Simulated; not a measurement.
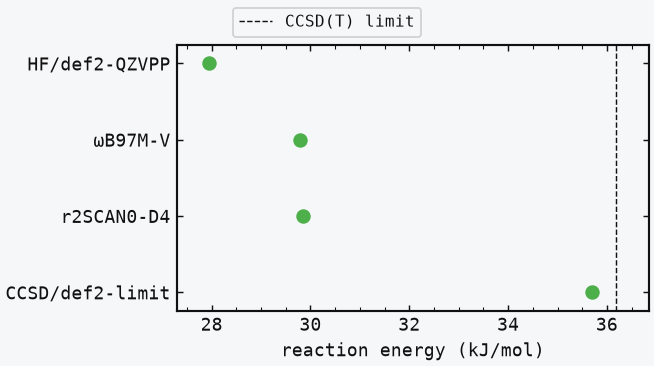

Electronic reaction energy of GaBSiNH₇ ([NH2][GaH][BH][SiH3]) + GeH₃Cl ([Cl][GeH3]) → GaBSiH₆ ([SiH3][BH][GaH2]) + GeNH₄Cl ([NH2][GeH2][Cl]) (SMILES in brackets) at several levels (functionals in def2-TZVPP unless a basis is named), isolated molecules at PBE0-D4 triple-zeta geometries, minima by their frequencies, no zero-point or thermal terms. The line is frozen-core CCSD(T) at the basis limit (MP2 extrapolated from triple and quadruple zeta, plus CCSD(T) less MP2 in a smaller set).

Q: Which level comes closest to the line (CCSD(T) limit), and which misses most?

A: Closest CCSD/def2-limit (35.7 kJ/mol), against 36.2 kJ/mol; farthest HF/def2-QZVPP (28.0 kJ/mol).

Q: Give the values.

A:
```csv
level,kJ/mol,less CCSD(T) limit
HF/def2-QZVPP,28.0,−8.2
ωB97M-V,29.8,−6.4
r2SCAN0-D4,29.8,−6.3
CCSD/def2-limit,35.7,−0.5
CCSD(T) limit,36.2,0.0
```

Caveats: no scalar relativity up to krypton; outer-core shells are correlated without core-valence functions, which makes the correlated values less sure; one conformer of each flexible molecule.
